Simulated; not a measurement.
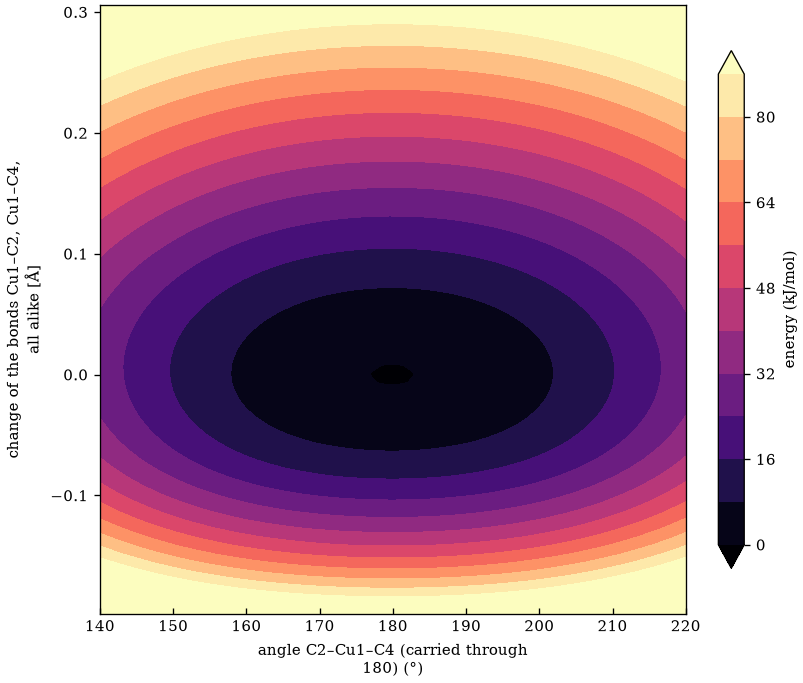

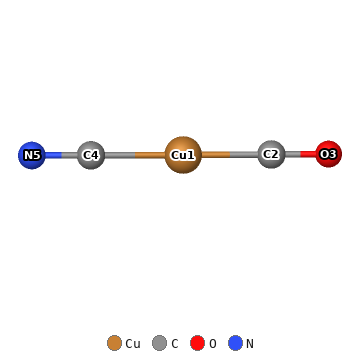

Energy landscape of Cu(CO)(CN) (C₂CuNO). The first coordinate is: angle C2–Cu1–C4 (carried through 180); the second: change of the bonds Cu1–C2, Cu1–C4, all alike. Nothing is relaxed (all other coordinates rigid). The scan uses a 9 × 9 grid. Points are written as (first, second). Energies: kJ/mol, counted from the lowest grid point. These are results of an electronic-structure code, RHF-MP2, frozen core/def2-TZVP, not measurements.

Drawn: filled contours, one colour for all values above the top of the scale. Between grid points the surface is interpolated. The second picture is the structure at the lowest point.

Describe this landscape.

The lowest grid point is at (180°, −0.009 Å). No other kind of well shows on this grid. The highest grid point, (220°, −0.198 Å), lies 138 kJ/mol above the lowest. Round the minimum the two coordinates are nearly uncoupled.

Each point was launched as `dft run input.yaml --threads 1 --pin off --max-ram 2560MiB --backend cpu --events-out ev --progress --plain --runs-dir out`. Time for the 81 points that were run: 40 min on 1 thread of Arm Neoverse N1, with other jobs on the host.
